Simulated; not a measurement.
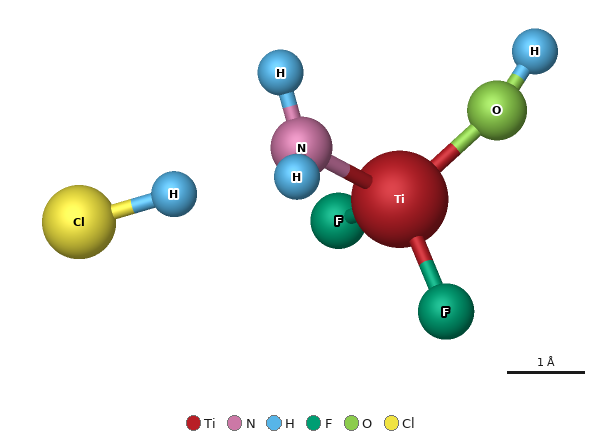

The input geometry (ball-and-stick view, seen at a tilt). Sticks mark near contacts.

## Molecular dynamics, with input and output: TiNH₄ClOF₂ (part 1 of 5)

The run: molecular dynamics of TiNH₄ClOF₂. Method and program: RKS PBE0-D4/def2-SVP.

It belongs to a series of runs on one base structure; here: dynamics from the highest image of the converged band.

The program's output:
```
Engine: dft, aarch64-unknown-linux-gnu
Functional definition: PBE0
  parameter a = 0.25
  parameter kappa = 0.804
  parameter beta = 0.06672455060314922
  exchange = (1 - a)*pbe_x(kappa = kappa, mu = beta*pi^2/3) + a*exact_x
  correlation = pbe_c(beta = beta)
1363 factors; integrals over basis functions are off by at most 3.4e-4 eV
mean field evaluation 1: about -44633.3701 eV, gradient 8.8e1 eV
mean field evaluation 2: about -44377.2215 eV, gradient 3.9e2 eV
mean field evaluation 4: about -44646.8706 eV, gradient 2.1e1 eV
mean field evaluation 8: about -44647.7295 eV, gradient 5.1e-1 eV
mean field evaluation 16: about -44647.7747 eV, gradient 2.5e-4 eV
mean field -44647.77474883 eV, -1640.7754586710 hartree, gradient 2.2e-5 eV, S^2 0.000000; 0 other end points of the search recorded, 0 dependent functions left out
the calculation of the forces begins
reference -44647.77482512 eV, -1640.7754614745 hartree; 38, 38 occupied and 87, 87 virtual orbitals, 1363 factors
md step     0: t =     0.00 fs  T =   300.0 K  F+E_penalty+E_count = -44647.95924091 eV  E_kin = 0.310224 eV  conserved = -44647.64901692 eV  (31 SCF iters)
these checks for a lower state are left out or cut short: starts, cluster_reference, orbital_swaps, neighbouring_geometries, increment
1363 factors; integrals over basis functions are off by at most 3.4e-4 eV
mean field -44647.76304802 eV, -1640.7750286739 hartree, gradient 1.1e-5 eV, S^2 0.000000; 0 other end points of the search recorded, 0 dependent functions left out
the calculation of the forces begins
reference -44647.76312444 eV, -1640.7750314822 hartree; 38, 38 occupied and 87, 87 virtual orbitals, 1363 factors
md step     1: t =     0.50 fs  T =   289.2 K  F+E_penalty+E_count = -44647.94794026 eV  E_kin = 0.299064 eV  conserved = -44647.64887661 eV  (37 SCF iters)
[... from here on the SCF iterations and repeated set-up lines of each step are left out, up to the last step ...]
md step     2: t =     1.00 fs  T =   260.8 K  F+E_penalty+E_count = -44647.91777203 eV  E_kin = 0.269707 eV  conserved = -44647.64806456 eV  (37 SCF iters)
md step     3: t =     1.50 fs  T =   227.2 K  F+E_penalty+E_count = -44647.88190507 eV  E_kin = 0.234976 eV  conserved = -44647.64692869 eV  (37 SCF iters)
md step     4: t =     2.00 fs  T =   204.8 K  F+E_penalty+E_count = -44647.85792805 eV  E_kin = 0.211742 eV  conserved = -44647.64618584 eV  (28 SCF iters)
md step     5: t =     2.50 fs  T =   203.8 K  F+E_penalty+E_count = -44647.85713783 eV  E_kin = 0.210771 eV  conserved = -44647.64636679 eV  (29 SCF iters)
md step     6: t =     3.00 fs  T =   222.0 K  F+E_penalty+E_count = -44647.87683955 eV  E_kin = 0.229541 eV  conserved = -44647.64729867 eV  (28 SCF iters)
md step     7: t =     3.50 fs  T =   246.1 K  F+E_penalty+E_count = -44647.90281965 eV  E_kin = 0.254529 eV  conserved = -44647.64829066 eV  (37 SCF iters)
md step     8: t =     4.00 fs  T =   261.8 K  F+E_penalty+E_count = -44647.91945090 eV  E_kin = 0.270679 eV  conserved = -44647.64877168 eV  (37 SCF iters)
md step     9: t =     4.50 fs  T =   260.9 K  F+E_penalty+E_count = -44647.91845541 eV  E_kin = 0.269823 eV  conserved = -44647.64863262 eV  (37 SCF iters)
md step    10: t =     5.00 fs  T =   244.6 K  F+E_penalty+E_count = -44647.90105512 eV  E_kin = 0.252955 eV  conserved = -44647.64809970 eV  (37 SCF iters)
md step    11: t =     5.50 fs  T =   219.9 K  F+E_penalty+E_count = -44647.87489569 eV  E_kin = 0.227423 eV  conserved = -44647.64747284 eV  (36 SCF iters)
md step    12: t =     6.00 fs  T =   195.8 K  F+E_penalty+E_count = -44647.84949618 eV  E_kin = 0.202523 eV  conserved = -44647.64697350 eV  (37 SCF iters)
md step    13: t =     6.50 fs  T =   179.8 K  F+E_penalty+E_count = -44647.83266252 eV  E_kin = 0.185946 eV  conserved = -44647.64671689 eV  (29 SCF iters)
md step    14: t =     7.00 fs  T =   175.8 K  F+E_penalty+E_count = -44647.82849937 eV  E_kin = 0.181763 eV  conserved = -44647.64673594 eV  (29 SCF iters)
md step    15: t =     7.50 fs  T =   183.5 K  F+E_penalty+E_count = -44647.83676828 eV  E_kin = 0.189759 eV  conserved = -44647.64700941 eV  (29 SCF iters)
md step    16: t =     8.00 fs  T =   198.9 K  F+E_penalty+E_count = -44647.85320288 eV  E_kin = 0.205728 eV  conserved = -44647.64747476 eV  (36 SCF iters)
md step    17: t =     8.50 fs  T =   215.2 K  F+E_penalty+E_count = -44647.87057947 eV  E_kin = 0.222557 eV  conserved = -44647.64802291 eV  (37 SCF iters)
md step    18: t =     9.00 fs  T =   224.5 K  F+E_penalty+E_count = -44647.88058681 eV  E_kin = 0.232104 eV  conserved = -44647.64848279 eV  (33 SCF iters)
md step    19: t =     9.50 fs  T =   220.5 K  F+E_penalty+E_count = -44647.87663985 eV  E_kin = 0.228013 eV  conserved = -44647.64862707 eV  (36 SCF iters)
md step    20: t =    10.00 fs  T =   202.2 K  F+E_penalty+E_count = -44647.85738302 eV  E_kin = 0.209122 eV  conserved = -44647.64826138 eV  (37 SCF iters)
md step    21: t =    10.50 fs  T =   175.9 K  F+E_penalty+E_count = -44647.82936929 eV  E_kin = 0.181942 eV  conserved = -44647.64742716 eV  (37 SCF iters)
md step    22: t =    11.00 fs  T =   154.1 K  F+E_penalty+E_count = -44647.80594672 eV  E_kin = 0.159385 eV  conserved = -44647.64656175 eV  (29 SCF iters)
md step    23: t =    11.50 fs  T =   149.0 K  F+E_penalty+E_count = -44647.80040716 eV  E_kin = 0.154115 eV  conserved = -44647.64629176 eV  (29 SCF iters)
md step    24: t =    12.00 fs  T =   164.3 K  F+E_penalty+E_count = -44647.81677759 eV  E_kin = 0.169909 eV  conserved = -44647.64686842 eV  (29 SCF iters)
md step    25: t =    12.50 fs  T =   191.8 K  F+E_penalty+E_count = -44647.84625342 eV  E_kin = 0.198372 eV  conserved = -44647.64788167 eV  (37 SCF iters)
md step    26: t =    13.00 fs  T =   217.1 K  F+E_penalty+E_count = -44647.87315875 eV  E_kin = 0.224500 eV  conserved = -44647.64865850 eV  (36 SCF iters)
md step    27: t =    13.50 fs  T =   228.3 K  F+E_penalty+E_count = -44647.88492077 eV  E_kin = 0.236092 eV  conserved = -44647.64882906 eV  (37 SCF iters)
md step    28: t =    14.00 fs  T =   221.9 K  F+E_penalty+E_count = -44647.87796020 eV  E_kin = 0.229499 eV  conserved = -44647.64846088 eV  (36 SCF iters)
md step    29: t =    14.50 fs  T =   202.4 K  F+E_penalty+E_count = -44647.85713300 eV  E_kin = 0.209295 eV  conserved = -44647.64783790 eV  (37 SCF iters)
md step    30: t =    15.00 fs  T =   178.3 K  F+E_penalty+E_count = -44647.83163144 eV  E_kin = 0.184402 eV  conserved = -44647.64722967 eV  (37 SCF iters)
md step    31: t =    15.50 fs  T =   158.6 K  F+E_penalty+E_count = -44647.81078405 eV  E_kin = 0.163983 eV  conserved = -44647.64680116 eV  (29 SCF iters)
md step    32: t =    16.00 fs  T =   149.6 K  F+E_penalty+E_count = -44647.80131776 eV  E_kin = 0.154698 eV  conserved = -44647.64661988 eV  (28 SCF iters)
md step    33: t =    16.50 fs  T =   154.2 K  F+E_penalty+E_count = -44647.80612738 eV  E_kin = 0.159433 eV  conserved = -44647.64669447 eV  (27 SCF iters)
md step    34: t =    17.00 fs  T =   171.2 K  F+E_penalty+E_count = -44647.82404540 eV  E_kin = 0.177041 eV  conserved = -44647.64700428 eV  (29 SCF iters)
md step    35: t =    17.50 fs  T =   196.0 K  F+E_penalty+E_count = -44647.85017390 eV  E_kin = 0.202666 eV  conserved = -44647.64750756 eV  (37 SCF iters)
md step    36: t =    18.00 fs  T =   221.0 K  F+E_penalty+E_count = -44647.87667430 eV  E_kin = 0.228561 eV  conserved = -44647.64811349 eV  (36 SCF iters)
md step    37: t =    18.50 fs  T =   237.6 K  F+E_penalty+E_count = -44647.89437578 eV  E_kin = 0.245735 eV  conserved = -44647.64864087 eV  (36 SCF iters)
md step    38: t =    19.00 fs  T =   238.8 K  F+E_penalty+E_count = -44647.89573694 eV  E_kin = 0.246919 eV  conserved = -44647.64881791 eV  (33 SCF iters)
md step    39: t =    19.50 fs  T =   222.9 K  F+E_penalty+E_count = -44647.87895228 eV  E_kin = 0.230533 eV  conserved = -44647.64841958 eV  (36 SCF iters)
md step    40: t =    20.00 fs  T =   196.8 K  F+E_penalty+E_count = -44647.85099979 eV  E_kin = 0.203468 eV  conserved = -44647.64753194 eV  (36 SCF iters)
md step    41: t =    20.50 fs  T =   173.3 K  F+E_penalty+E_count = -44647.82588390 eV  E_kin = 0.179211 eV  conserved = -44647.64667270 eV  (37 SCF iters)
md step    42: t =    21.00 fs  T =   164.7 K  F+E_penalty+E_count = -44647.81675726 eV  E_kin = 0.170309 eV  conserved = -44647.64644778 eV  (29 SCF iters)
md step    43: t =    21.50 fs  T =   174.2 K  F+E_penalty+E_count = -44647.82708987 eV  E_kin = 0.180111 eV  conserved = -44647.64697899 eV  (29 SCF iters)
md step    44: t =    22.00 fs  T =   194.4 K  F+E_penalty+E_count = -44647.84887027 eV  E_kin = 0.201062 eV  conserved = -44647.64780824 eV  (37 SCF iters)
md step    45: t =    22.50 fs  T =   213.5 K  F+E_penalty+E_count = -44647.86918491 eV  E_kin = 0.220797 eV  conserved = -44647.64838750 eV  (36 SCF iters)
md step    46: t =    23.00 fs  T =   222.3 K  F+E_penalty+E_count = -44647.87842869 eV  E_kin = 0.229927 eV  conserved = -44647.64850204 eV  (37 SCF iters)
md step    47: t =    23.50 fs  T =   218.3 K  F+E_penalty+E_count = -44647.87394453 eV  E_kin = 0.225690 eV  conserved = -44647.64825467 eV  (37 SCF iters)
md step    48: t =    24.00 fs  T =   204.1 K  F+E_penalty+E_count = -44647.85886316 eV  E_kin = 0.211016 eV  conserved = -44647.64784746 eV  (36 SCF iters)
md step    49: t =    24.50 fs  T =   185.4 K  F+E_penalty+E_count = -44647.83915884 eV  E_kin = 0.191725 eV  conserved = -44647.64743370 eV  (37 SCF iters)
md step    50: t =    25.00 fs  T =   168.4 K  F+E_penalty+E_count = -44647.82118975 eV  E_kin = 0.174090 eV  conserved = -44647.64709926 eV  (37 SCF iters)
md step    51: t =    25.50 fs  T =   157.9 K  F+E_penalty+E_count = -44647.81019545 eV  E_kin = 0.163298 eV  conserved = -44647.64689771 eV  (37 SCF iters)
md step    52: t =    26.00 fs  T =   157.1 K  F+E_penalty+E_count = -44647.80931356 eV  E_kin = 0.162430 eV  conserved = -44647.64688350 eV  (37 SCF iters)
md step    53: t =    26.50 fs  T =   165.9 K  F+E_penalty+E_count = -44647.81868484 eV  E_kin = 0.171578 eV  conserved = -44647.64710688 eV  (37 SCF iters)
md step    54: t =    27.00 fs  T =   181.0 K  F+E_penalty+E_count = -44647.83474831 eV  E_kin = 0.187182 eV  conserved = -44647.64756630 eV  (37 SCF iters)
md step    55: t =    27.50 fs  T =   195.6 K  F+E_penalty+E_count = -44647.85044023 eV  E_kin = 0.202297 eV  conserved = -44647.64814280 eV  (37 SCF iters)
md step    56: t =    28.00 fs  T =   201.8 K  F+E_penalty+E_count = -44647.85722533 eV  E_kin = 0.208652 eV  conserved = -44647.64857330 eV  (36 SCF iters)
md step    57: t =    28.50 fs  T =   194.0 K  F+E_penalty+E_count = -44647.84919494 eV  E_kin = 0.200651 eV  conserved = -44647.64854366 eV  (32 SCF iters)
md step    58: t =    29.00 fs  T =   173.8 K  F+E_penalty+E_count = -44647.82766298 eV  E_kin = 0.179738 eV  conserved = -44647.64792546 eV  (37 SCF iters)
md step    59: t =    29.50 fs  T =   150.6 K  F+E_penalty+E_count = -44647.80270115 eV  E_kin = 0.155689 eV  conserved = -44647.64701180 eV  (37 SCF iters)
md step    60: t =    30.00 fs  T =   137.3 K  F+E_penalty+E_count = -44647.78842619 eV  E_kin = 0.141999 eV  conserved = -44647.64642715 eV  (29 SCF iters)
md step    61: t =    30.50 fs  T =   142.3 K  F+E_penalty+E_count = -44647.79372737 eV  E_kin = 0.147115 eV  conserved = -44647.64661223 eV  (29 SCF iters)
md step    62: t =    31.00 fs  T =   162.9 K  F+E_penalty+E_count = -44647.81585202 eV  E_kin = 0.168449 eV  conserved = -44647.64740306 eV  (37 SCF iters)
md step    63: t =    31.50 fs  T =   188.1 K  F+E_penalty+E_count = -44647.84270041 eV  E_kin = 0.194467 eV  conserved = -44647.64823355 eV  (37 SCF iters)
md step    64: t =    32.00 fs  T =   205.4 K  F+E_penalty+E_count = -44647.86110711 eV  E_kin = 0.212447 eV  conserved = -44647.64865968 eV  (37 SCF iters)
md step    65: t =    32.50 fs  T =   208.0 K  F+E_penalty+E_count = -44647.86372490 eV  E_kin = 0.215131 eV  conserved = -44647.64859340 eV  (37 SCF iters)
md step    66: t =    33.00 fs  T =   195.9 K  F+E_penalty+E_count = -44647.85080576 eV  E_kin = 0.202626 eV  conserved = -44647.64817948 eV  (37 SCF iters)
md step    67: t =    33.50 fs  T =   174.7 K  F+E_penalty+E_count = -44647.82828389 eV  E_kin = 0.180670 eV  conserved = -44647.64761353 eV  (37 SCF iters)
md step    68: t =    34.00 fs  T =   152.5 K  F+E_penalty+E_count = -44647.80477905 eV  E_kin = 0.157714 eV  conserved = -44647.64706456 eV  (37 SCF iters)
md step    69: t =    34.50 fs  T =   137.5 K  F+E_penalty+E_count = -44647.78882403 eV  E_kin = 0.142149 eV  conserved = -44647.64667481 eV  (29 SCF iters)
md step    70: t =    35.00 fs  T =   135.3 K  F+E_penalty+E_count = -44647.78650113 eV  E_kin = 0.139941 eV  conserved = -44647.64656019 eV  (28 SCF iters)
md step    71: t =    35.50 fs  T =   147.7 K  F+E_penalty+E_count = -44647.79956147 eV  E_kin = 0.152776 eV  conserved = -44647.64678511 eV  (29 SCF iters)
md step    72: t =    36.00 fs  T =   171.3 K  F+E_penalty+E_count = -44647.82444132 eV  E_kin = 0.177118 eV  conserved = -44647.64732351 eV  (37 SCF iters)
md step    73: t =    36.50 fs  T =   198.0 K  F+E_penalty+E_count = -44647.85276970 eV  E_kin = 0.204738 eV  conserved = -44647.64803147 eV  (36 SCF iters)
md step    74: t =    37.00 fs  T =   217.7 K  F+E_penalty+E_count = -44647.87374626 eV  E_kin = 0.225093 eV  conserved = -44647.64865347 eV  (37 SCF iters)
md step    75: t =    37.50 fs  T =   221.8 K  F+E_penalty+E_count = -44647.87821170 eV  E_kin = 0.229328 eV  conserved = -44647.64888381 eV  (37 SCF iters)
md step    76: t =    38.00 fs  T =   207.7 K  F+E_penalty+E_count = -44647.86332480 eV  E_kin = 0.214811 eV  conserved = -44647.64851336 eV  (33 SCF iters)
md step    77: t =    38.50 fs  T =   181.6 K  F+E_penalty+E_count = -44647.83547978 eV  E_kin = 0.187837 eV  conserved = -44647.64764248 eV  (36 SCF iters)
md step    78: t =    39.00 fs  T =   156.3 K  F+E_penalty+E_count = -44647.80841868 eV  E_kin = 0.161661 eV  conserved = -44647.64675739 eV  (37 SCF iters)
md step    79: t =    39.50 fs  T =   144.4 K  F+E_penalty+E_count = -44647.79577880 eV  E_kin = 0.149346 eV  conserved = -44647.64643293 eV  (29 SCF iters)
md step    80: t =    40.00 fs  T =   150.6 K  F+E_penalty+E_count = -44647.80260738 eV  E_kin = 0.155770 eV  conserved = -44647.64683733 eV  (29 SCF iters)
md step    81: t =    40.50 fs  T =   169.5 K  F+E_penalty+E_count = -44647.82284492 eV  E_kin = 0.175237 eV  conserved = -44647.64760802 eV  (37 SCF iters)
md step    82: t =    41.00 fs  T =   189.8 K  F+E_penalty+E_count = -44647.84452590 eV  E_kin = 0.196285 eV  conserved = -44647.64824052 eV  (37 SCF iters)
md step    83: t =    41.50 fs  T =   202.0 K  F+E_penalty+E_count = -44647.85733968 eV  E_kin = 0.208865 eV  conserved = -44647.64847425 eV  (36 SCF iters)
md step    84: t =    42.00 fs  T =   201.7 K  F+E_penalty+E_count = -44647.85691039 eV  E_kin = 0.208582 eV  conserved = -44647.64832882 eV  (36 SCF iters)
md step    85: t =    42.50 fs  T =   190.4 K  F+E_penalty+E_count = -44647.84487183 eV  E_kin = 0.196921 eV  conserved = -44647.64795055 eV  (37 SCF iters)
md step    86: t =    43.00 fs  T =   173.3 K  F+E_penalty+E_count = -44647.82675702 eV  E_kin = 0.179255 eV  conserved = -44647.64750174 eV  (36 SCF iters)
md step    87: t =    43.50 fs  T =   157.0 K  F+E_penalty+E_count = -44647.80942925 eV  E_kin = 0.162305 eV  conserved = -44647.64712472 eV  (37 SCF iters)
md step    88: t =    44.00 fs  T =   146.8 K  F+E_penalty+E_count = -44647.79875546 eV  E_kin = 0.151829 eV  conserved = -44647.64692618 eV  (37 SCF iters)
md step    89: t =    44.50 fs  T =   145.9 K  F+E_penalty+E_count = -44647.79785365 eV  E_kin = 0.150895 eV  conserved = -44647.64695915 eV  (29 SCF iters)
md step    90: t =    45.00 fs  T =   153.8 K  F+E_penalty+E_count = -44647.80621953 eV  E_kin = 0.159005 eV  conserved = -44647.64721465 eV  (37 SCF iters)
md step    91: t =    45.50 fs  T =   166.6 K  F+E_penalty+E_count = -44647.81987793 eV  E_kin = 0.172252 eV  conserved = -44647.64762581 eV  (36 SCF iters)
md step    92: t =    46.00 fs  T =   178.4 K  F+E_penalty+E_count = -44647.83251238 eV  E_kin = 0.184444 eV  conserved = -44647.64806886 eV  (37 SCF iters)
md step    93: t =    46.50 fs  T =   182.9 K  F+E_penalty+E_count = -44647.83752370 eV  E_kin = 0.189161 eV  conserved = -44647.64836252 eV  (37 SCF iters)
md step    94: t =    47.00 fs  T =   176.6 K  F+E_penalty+E_count = -44647.83090238 eV  E_kin = 0.182590 eV  conserved = -44647.64831249 eV  (37 SCF iters)
md step    95: t =    47.50 fs  T =   160.8 K  F+E_penalty+E_count = -44647.81408675 eV  E_kin = 0.166240 eV  conserved = -44647.64784670 eV  (33 SCF iters)
md step    96: t =    48.00 fs  T =   142.7 K  F+E_penalty+E_count = -44647.79474155 eV  E_kin = 0.147567 eV  conserved = -44647.64717445 eV  (37 SCF iters)
md step    97: t =    48.50 fs  T =   132.1 K  F+E_penalty+E_count = -44647.78334652 eV  E_kin = 0.136608 eV  conserved = -44647.64673863 eV  (37 SCF iters)
md step    98: t =    49.00 fs  T =   135.1 K  F+E_penalty+E_count = -44647.78657941 eV  E_kin = 0.139714 eV  conserved = -44647.64686521 eV  (37 SCF iters)
md step    99: t =    49.50 fs  T =   150.0 K  F+E_penalty+E_count = -44647.80257227 eV  E_kin = 0.155123 eV  conserved = -44647.64744912 eV  (37 SCF iters)
md step   100: t =    50.00 fs  T =   168.6 K  F+E_penalty+E_count = -44647.82239786 eV  E_kin = 0.174322 eV  conserved = -44647.64807618 eV  (37 SCF iters)
md step   101: t =    50.50 fs  T =   181.5 K  F+E_penalty+E_count = -44647.83613209 eV  E_kin = 0.187727 eV  conserved = -44647.64840490 eV  (37 SCF iters)
md step   102: t =    51.00 fs  T =   183.5 K  F+E_penalty+E_count = -44647.83813056 eV  E_kin = 0.189766 eV  conserved = -44647.64836422 eV  (36 SCF iters)
md step   103: t =    51.50 fs  T =   174.5 K  F+E_penalty+E_count = -44647.82850505 eV  E_kin = 0.180458 eV  conserved = -44647.64804667 eV  (37 SCF iters)
md step   104: t =    52.00 fs  T =   158.7 K  F+E_penalty+E_count = -44647.81174957 eV  E_kin = 0.164132 eV  conserved = -44647.64761766 eV  (36 SCF iters)
md step   105: t =    52.50 fs  T =   142.2 K  F+E_penalty+E_count = -44647.79430237 eV  E_kin = 0.147086 eV  conserved = -44647.64721667 eV  (37 SCF iters)
md step   106: t =    53.00 fs  T =   130.9 K  F+E_penalty+E_count = -44647.78232069 eV  E_kin = 0.135379 eV  conserved = -44647.64694171 eV  (29 SCF iters)
md step   107: t =    53.50 fs  T =   128.8 K  F+E_penalty+E_count = -44647.78005668 eV  E_kin = 0.133208 eV  conserved = -44647.64684847 eV  (29 SCF iters)
md step   108: t =    54.00 fs  T =   137.3 K  F+E_penalty+E_count = -44647.78891062 eV  E_kin = 0.141951 eV  conserved = -44647.64695993 eV  (27 SCF iters)
md step   109: t =    54.50 fs  T =   154.5 K  F+E_penalty+E_count = -44647.80706527 eV  E_kin = 0.159798 eV  conserved = -44647.64726716 eV  (29 SCF iters)
md step   110: t =    55.00 fs  T =   176.0 K  F+E_penalty+E_count = -44647.82967843 eV  E_kin = 0.181961 eV  conserved = -44647.64771695 eV  (37 SCF iters)
md step   111: t =    55.50 fs  T =   195.0 K  F+E_penalty+E_count = -44647.84983921 eV  E_kin = 0.201655 eV  conserved = -44647.64818378 eV  (37 SCF iters)
md step   112: t =    56.00 fs  T =   205.2 K  F+E_penalty+E_count = -44647.86062215 eV  E_kin = 0.212150 eV  conserved = -44647.64847220 eV  (37 SCF iters)
md step   113: t =    56.50 fs  T =   202.8 K  F+E_penalty+E_count = -44647.85809925 eV  E_kin = 0.209704 eV  conserved = -44647.64839497 eV  (37 SCF iters)
md step   114: t =    57.00 fs  T =   189.6 K  F+E_penalty+E_count = -44647.84403075 eV  E_kin = 0.196102 eV  conserved = -44647.64792921 eV  (33 SCF iters)
md step   115: t =    57.50 fs  T =   172.8 K  F+E_penalty+E_count = -44647.82596177 eV  E_kin = 0.178641 eV  conserved = -44647.64732034 eV  (36 SCF iters)
md step   116: t =    58.00 fs  T =   161.0 K  F+E_penalty+E_count = -44647.81341165 eV  E_kin = 0.166464 eV  conserved = -44647.64694783 eV  (36 SCF iters)
md step   117: t =    58.50 fs  T =   159.8 K  F+E_penalty+E_count = -44647.81225153 eV  E_kin = 0.165244 eV  conserved = -44647.64700769 eV  (36 SCF iters)
md step   118: t =    59.00 fs  T =   168.7 K  F+E_penalty+E_count = -44647.82177482 eV  E_kin = 0.174409 eV  conserved = -44647.64736614 eV  (37 SCF iters)
md step   119: t =    59.50 fs  T =   182.5 K  F+E_penalty+E_count = -44647.83650880 eV  E_kin = 0.188754 eV  conserved = -44647.64775457 eV  (37 SCF iters)
```

Timing: the PBE0-D4/def2-SVP dynamics run behind this (10 atoms in its input) took 7.4 min of wall time on 4 threads of Arm Neoverse V2, with a peak memory of 0.36 GiB. Command: `dft run input.yaml --threads 4 --pin off --max-ram 5120MiB --backend cpu --events-out ev --progress --plain --runs-dir out`. The host was shared, so the time is rough. The program was a development build.
